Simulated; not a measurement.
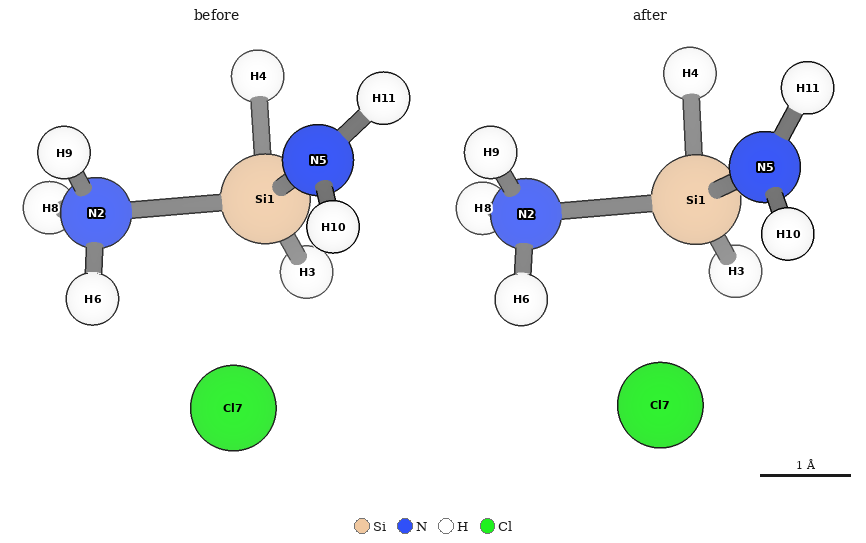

The structure of SiN₂H₇Cl before (left) and after (right) a constrained relaxation, at one scale.

A ball-and-stick model, seen at a tilt.

The reaction that was planned forms Si1–Cl7, N2–H6 and breaks Si1–N2, H6–Cl7 (atoms numbered from 1 in input order).

Theory: RKS PBE0-D4/def2-SVP. (held fixed: the distance between atoms 1 (Si) and 7 (Cl), the distance between atoms 2 (N) and 6 (H), the distance between atoms 1 (Si) and 2 (N), the distance between atoms 6 (H) and 7 (Cl), counting from 1; force threshold 0.04 eV/Å; at most 150 steps)

Summarise the run.

After 5 accepted moves (6 points after the start) the energy has fallen by 2.60 kcal/mol. The largest force component left free by the constraints goes from 0.7 to 0.015 eV/Å. The line search rejected the trial step at point 3 of the run, counted from 0. H10 moves most after the best rigid fit: 0.26 Å. By element the largest moves are H 0.26 Å, N 0.17 Å, Cl 0.15 Å, Si 0.06 Å. Among the contacts that change: Si1–H3 1.452 → 1.484 Å, Si1–H4 1.488 → 1.519 Å, Si1–N5 1.715 → 1.704 Å, N2–H8 1.012 → 1.022 Å. Bond angles that change, for instance: N2–Si1–N5 104.8° → 114.4°, H10–N5–H11 110.6° → 116.1°, H3–Si1–N5 136.4° → 131.7°.

The PBE0-D4/def2-SVP run behind this (11 atoms in its input) needed 22 s on 4 threads of Intel Xeon at 2.5 GHz. Command: `dft run in.yaml --threads 4 --pin off --events-out ev --progress --plain --max-ram 9574MiB`. The host was shared with other jobs. The program was a development build.
